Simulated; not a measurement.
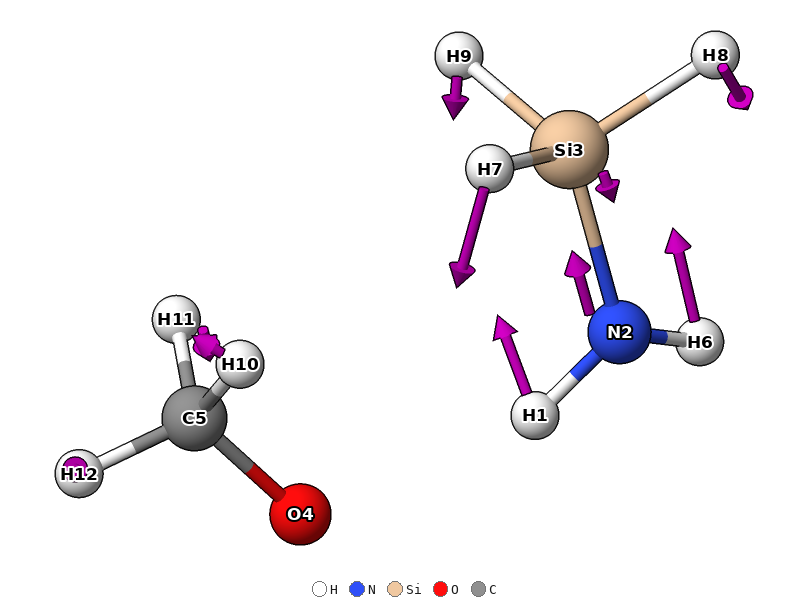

The arrows show one normal mode. State: neutral, doublet. Harmonic vibrations computed with UKS PBE0-D4/def2-TZVP at a stationary point of the same level.

> Estimate its harmonic wavenumber.

867 cm⁻¹; it is mode 12 of 30 counted from the lowest.

The PBE0-D4/def2-TZVP vibrational analysis behind this (12 atoms in its input) took 34 s of wall time on 8 threads of AMD EPYC 9R45. The host was shared, so the time is rough. The program was a development build.
